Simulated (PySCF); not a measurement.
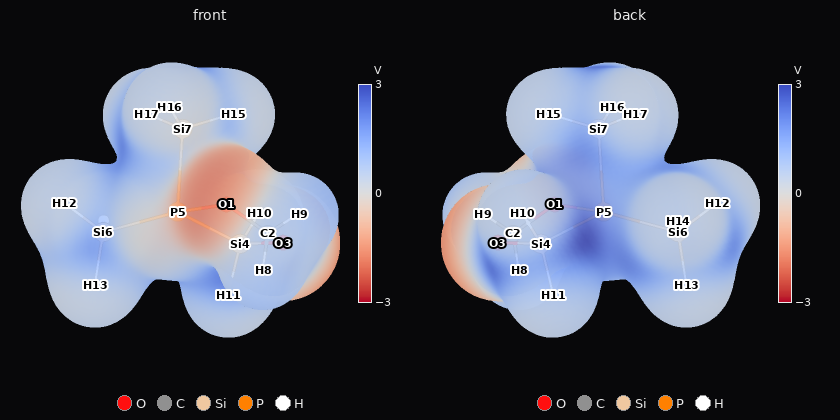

The picture shows: CH₁₀O₂PSi₃ (doublet). The molecular electrostatic potential painted on the density surface at 0.004 e/bohr³, seen from the front and from behind; the colour scale runs from red (negative) to blue (positive).

Geometry: GFN2-xTB.

Method: UKS B3LYP, pcH-1 on C H O P Si, non-relativistic, mean-field spin-orbit, GIAO (PySCF).

```xyz
17

O     1.3735    0.8456    0.8662
C     2.5140    0.2511    0.4396
O     2.3512   -0.4590   -0.7634
Si    0.8895   -1.0932   -1.0627
P    -0.2519   -0.0306    0.5567
Si   -2.3008   -1.2672    0.7805
Si   -0.9070    1.9338   -0.2827
H     2.9211   -0.4497    1.1904
H     3.2629    1.0352    0.2470
H     0.5770   -0.7182   -2.4352
H     0.8766   -2.5317   -0.7957
H    -3.1303   -0.4224    1.6349
H    -1.9602   -2.5163    1.4551
H    -3.0180   -1.5682   -0.4596
H    -0.0857    2.2963   -1.4385
H    -0.8165    2.9432    0.7693
H    -2.3025    1.7634   -0.7120
```

Question: Which sites attract a positive test charge, and which a negative one?

Answer: A positive charge is drawn to the negative regions and a negative charge to the positive ones. The most negative region (about −1.6 V, or −37 kcal/mol for a unit charge) lies over O1, the most positive (about +2.7 V, or +62 kcal/mol for a unit charge) over Si4. O1 is a likely acceptor of a hydrogen bond.

The PySCF run behind this (17 atoms in its input) needed 2.8 min of wall time on one thread of Arm Neoverse V2, with a peak memory of 1.2 GiB. The host was shared, so the time is rough.
